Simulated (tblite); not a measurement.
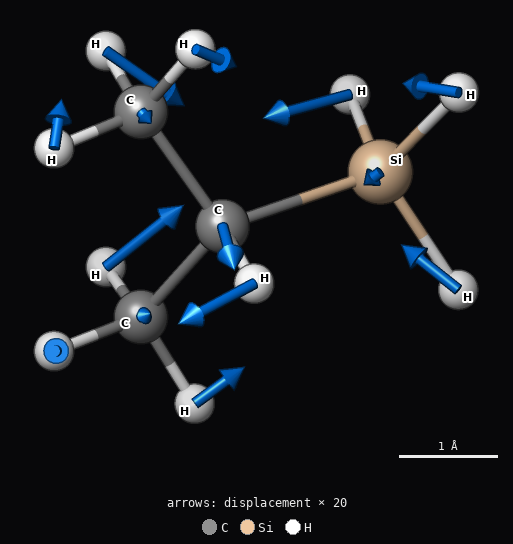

A relaxation of C₃H₁₀Si. The starting structure is drawn; blue arrows show the displacements, 20 times their true length. The two geometries are superimposed by the best rigid fit.

Style: ball-and-stick. Shown at a tilt.

The calculation used GFN2-xTB geometry optimisation, gas phase (tblite). 

Which element moves most?

Hydrogen: up to 0.054 Å, against 0.034 Å for carbon.

Describe the change and its energy.

Over 27 geometry steps the energy falls by 0.93 kcal/mol. The largest moves after the best rigid fit, 0.054 Å, are those of H atoms. By element the largest moves are H 0.054 Å, C 0.034 Å, Si 0.012 Å. Near-neighbour distances that change, for instance: H–Si 1.499 → 1.464 Å, C–H 1.106 → 1.090 Å, C–C 1.520 → 1.527 Å, C–Si 1.904 → 1.909 Å. Among the angles between lasting bonds that change: Si–C–H 105.1° → 108.4°.
